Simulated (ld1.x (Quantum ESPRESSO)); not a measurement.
# Pseudopotential generation for Tm: TM, LDA (PW92)

Do these settings give a usable potential? It is generated, then checked for transferability, scattering, ghosts and hardness.

Method: ld1.x (Quantum ESPRESSO) 7.5, LDA (PW92), scalar-relativistic.

**1. Settings**

The settings as typed:

```
element                 : thulium (Tm, Z = 69)
type                    : norm-conserving Troullier–Martins (Kleinman–Bylander form)
frozen core             : [Xe]
valence charge          : 15
reference configuration : 4f13 5d0 6s1.5 6p0 (charge +0.5)
partial waves           : 6s (bound): rc 3.15 bohr; 6p (bound, empty): rc 4.00 bohr; 4f (bound): rc 1.10 bohr; 5d (bound, empty): rc 0.60 bohr
local potential         : the d channel
core correction         : not asked for
```

An earlier all-electron run gives the scale for the radii.

All-electron outer shells of the reference configuration (LDA (PW92), scalar-relativistic, ld1.x):

```
shell  level (eV)  outermost node (bohr)  outermost maximum (bohr)
   5s      -56.79                   0.59                      1.10
   5p      -30.30                   0.64                      1.26
   6s       -6.65                   1.49                      3.17
   4f       -6.53                      –                      0.49
   5d       -3.74                   0.72                      2.05
   6p       -3.31                   1.82                      4.28
```

**2. Generating the potential**

Contents of Tm.in:

```
 &input
   title='Tm', zed=69., rel=1, dft='PW', iswitch=3,
   config='[Xe] 4f13 5d0 6s1.5 6p0',
   nld=4, rlderiv=4.35, eminld=-2.0, emaxld=5.0, deld=0.02
 /
 &inputp
   pseudotype=2, tm=.true., lloc=2,
   nlcc=.false.,
   file_pseudopw='Tm.UPF', file_wfcaegen='ae.wfc', file_wfcncgen='nc.wfc', file_beta='beta', file_chi='chi'
 /
4
6S  1  0   1.50   0.00  3.15  3.15  0.0
6P  2  1   0.00   0.00  4.00  4.00  0.0
4F  4  3  13.00   0.00  1.10  1.10  0.0
5D  3  2   0.00   0.00  0.60  0.60  0.0
 &test
   configts(1)='4f13 5d0 6s1.5 6p0'
 /
```

On the command line:

```bash
ld1.x < Tm.in > Tm.out
```

What the program wrote to Tm.out (without the banner and most projector matrices):

```text
     Program LD1 v.7.5
     --------------------------- All-electron run ----------------------------

     Tm
     scalar relativistic calculation

     atomic number is 69.00
     dft =PW   lsd =0 sic =0 latt =0  beta=0.20 tr2=1.0E-14
     Exchange-correlation= PW
                           (   1   4   0   0   0   0   0)
     mesh =1269 r(mesh) = 101.07810 a.u. xmin = -7.00 dx = 0.01250
     1 Ry =  13.60569312 eV, c = 137.03599908

     n l     nl                  e(Ry)          e(Ha)          e(eV)
     1 0     1S 1( 2.00)     -4354.2303     -2177.1151    -59242.3207
     2 0     2S 1( 2.00)      -734.9033      -367.4516     -9998.8683
     2 1     2P 1( 6.00)      -649.1427      -324.5714     -8832.0370
     3 0     3S 1( 2.00)      -165.3065       -82.6533     -2249.1097
     3 1     3P 1( 6.00)      -139.3412       -69.6706     -1895.8338
     4 0     4S 1( 2.00)       -32.7078       -16.3539      -445.0121
     4 1     4P 1( 6.00)       -24.1717       -12.0859      -328.8728
     3 2     3D 1(10.00)      -107.2298       -53.6149     -1458.9357
     5 0     5S 1( 2.00)        -4.1743        -2.0871       -56.7940
     5 1     5P 1( 6.00)        -2.2268        -1.1134       -30.2972
     4 2     4D 1(10.00)       -12.8374        -6.4187      -174.6620
     4 3     4F 1(13.00)        -0.4800        -0.2400        -6.5302
     5 2     5D 1( 0.00)        -0.2751        -0.1375        -3.7425
     6 0     6S 1( 1.50)        -0.4887        -0.2444        -6.6496
     6 1     6P 1( 0.00)        -0.2431        -0.1216        -3.3079

     final scf error:  4.6E-15 reached in  32 iterations

     Etot =  -27117.855933 Ry,  -13558.927966 Ha, -368957.225972 eV

     Ekin =   29472.050896 Ry,   14736.025448 Ha,  400987.680192 eV
     Encl =  -66655.935844 Ry,  -33327.967922 Ha, -906900.207916 eV
     Eh   =   10619.259372 Ry,    5309.629686 Ha,  144482.384203 eV
     Exc  =    -553.230356 Ry,    -276.615178 Ha,   -7527.082450 eV

     normalization and overlap integrals

     s(1S/1S) =  1.000000  <r> =   0.0200  <r2> =    0.0005  r(max) =   0.0126
     s(2S/2S) =  1.000000  <r> =   0.0849  <r2> =    0.0085  r(max) =   0.0718
     s(2P/2P) =  1.000000  <r> =   0.0754  <r2> =    0.0069  r(max) =   0.0588
     s(3S/3S) =  1.000000  <r> =   0.2212  <r2> =    0.0559  r(max) =   0.2026
     s(3P/3P) =  1.000000  <r> =   0.2205  <r2> =    0.0563  r(max) =   0.2001
     s(4S/4S) =  1.000000  <r> =   0.4981  <r2> =    0.2802  r(max) =   0.4623
     s(4P/4P) =  1.000000  <r> =   0.5288  <r2> =    0.3183  r(max) =   0.4860
     s(3D/3D) =  1.000000  <r> =   0.1999  <r2> =    0.0469  r(max) =   0.1638
     s(5S/5S) =  1.000000  <r> =   1.2296  <r2> =    1.7059  r(max) =   1.0952
     s(5P/5P) =  1.000000  <r> =   1.4734  <r2> =    2.4815  r(max) =   1.2566
     s(4D/4D) =  1.000000  <r> =   0.5719  <r2> =    0.3801  r(max) =   0.4983
     s(4F/4F) =  1.000000  <r> =   0.8083  <r2> =    0.9149  r(max) =   0.4921
     s(5D/5D) =  1.000000  <r> =   3.0536  <r2> =   11.6249  r(max) =   2.0460
     s(6S/6S) =  1.000000  <r> =   3.7104  <r2> =   15.5961  r(max) =   3.1689
     s(6P/6P) =  1.000000  <r> =   5.0399  <r2> =   28.8627  r(max) =   4.2776

     ------------------------ End of All-electron run ------------------------

     --------------------- Generating NC pseudopotential ---------------------

      Generating local pot.: lloc=2, matching radius rcloc =   0.6000

      Wfc   6S  rcut= 3.130  Using Troullier-Martins method

      Wfc   6P  rcut= 4.018  Using Troullier-Martins method

      Wfc   4F  rcut= 1.095  Using Troullier-Martins method

     ------------------- End of pseudopotential generation -------------------

     [... the all-electron block is printed once more ...]


     Computing logarithmic derivative in   4.35865

       Warning: n=3, l=2 expected 0 nodes, found 1
       Setting wfc to zero for this iteration
       (This warning will only be printed once per wavefunction)

     Computing logarithmic derivative in   4.35865
     Computing the partial wave expansion
     R is outside the sphere for l=    0 j= 0.00
     R is outside the sphere for l=    1 j= 0.00
       no projector for channel:   2
     R is outside the sphere for l=    3 j= 0.00

     ---------------------- Testing the pseudopotential ----------------------

     Tm
     scalar relativistic calculation

     atomic number is 69.00   valence charge is 15.00
     dft =PW   lsd =0 sic =0 latt =0  beta=0.20 tr2=1.0E-14
     mesh =1269 r(mesh) = 101.07810 xmin = -7.00 dx = 0.01250

     n l     nl             e AE (Ry)        e PS (Ry)    De AE-PS (Ry)
     4 3     4F   1(13.00)       -0.47996       -0.47994       -0.00002
     3 2     5D   1( 0.00)       -0.27507       -0.27507        0.00000
     1 0     6S   1( 1.50)       -0.48874       -0.48874        0.00000
     2 1     6P   1( 0.00)       -0.24313       -0.24313        0.00000

     eps = 3.5E-15  iter =  8

     Etot =  -27117.855933 Ry,  -13558.927966 Ha, -368957.225972 eV
     Etotps =  -201.974127 Ry,    -100.987064 Ha,   -2747.997996 eV

     Ekin =     488.467871 Ry,     244.233936 Ha,    6645.943957 eV
     Encl =    -788.916660 Ry,    -394.458330 Ha,  -10733.757978 eV
     Ehrt =     203.458148 Ry,     101.729074 Ha,    2768.189128 eV
     Ecxc =     -26.699711 Ry,     -13.349855 Ha,    -363.268071 eV
     Epseu=     -78.283776 Ry,     -39.141888 Ha,   -1065.105031 eV

     ---------------------- End of pseudopotential test ----------------------
```

Wall time 2.5 s (1 thread, shared host). (Generation and the later configuration tests together.)

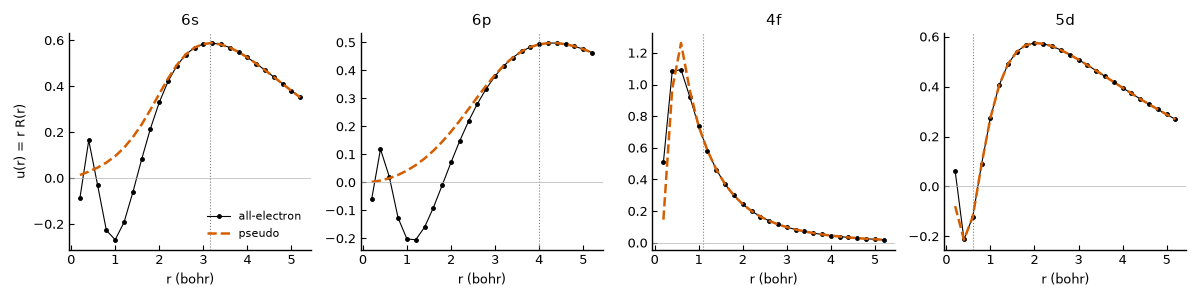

All-electron and pseudo partial waves (6s, 6p, 4f, 5d), with the matching radii dotted. The curves join 26 sampled radii, too few to resolve the innermost nodes.

(Part 1 of 2 ends here.)
